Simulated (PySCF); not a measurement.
# BHO₂ (charge +1): single-point calculation

The run: single-point calculation of BHO₂, charge +1, multiplicity 2. Method and program: r2SCAN/6-31G*, UKS (PySCF 2.14.0).

The geometry is that of the parent species in another charge or spin state. The geometry comes from this level: PBE0-D4/def2-TZVP.

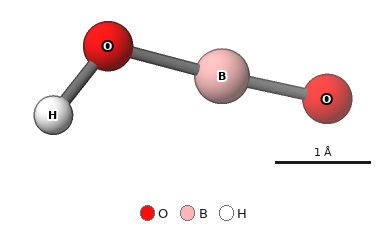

Figure 1. The structure as given in the input (ball-and-stick view, seen at a tilt). Bond lengths as drawn: B–O 1.21 to 1.32 Å and H–O 0.96 Å.

Input file (run.py)
```python
from pyscf import gto, dft

molecule = gto.M(
    atom='O -1.555100 0.523500 0.428500; B -0.423900 0.132000 0.248600; O 0.816700 -0.302000 0.108600; H 1.162300 -0.353500 -0.785700',
    charge=1,
    verbose=3,
    basis='6-31g*',
    spin=1,
    max_memory=1860,
)

mf = dft.UKS(molecule, xc='r2scan')
mf.conv_tol = 1e-10
mf.grids.level = 4
mf.kernel()
if not mf.converged:
    mf = mf.newton().run(mf.mo_coeff, mf.mo_occ)

energy = mf.e_tot
print(f'total energy: {energy:.8f} hartree')
```

Launch command:
```bash
OMP_NUM_THREADS=1 python run.py
```

Output
```
WARN: HOMO -0.441271174440801 >= LUMO -0.4412711744408

converged SCF energy = -175.441007782008  <S^2> = 0.76267777  2S+1 = 2.0126378
total energy: -175.44100778 hartree
```

Results in brief

- outcome: converged
- total energy: −175.441008 hartree
- basis functions: 44
- ⟨S²⟩: 0.763
- hardware: 1 thread of Arm Neoverse V1, 24 GiB of memory available, shared host
- wall time: 12 s
- peak memory: 0.28 GiB

Also noted for this run: dipole of an ion depends on the origin.
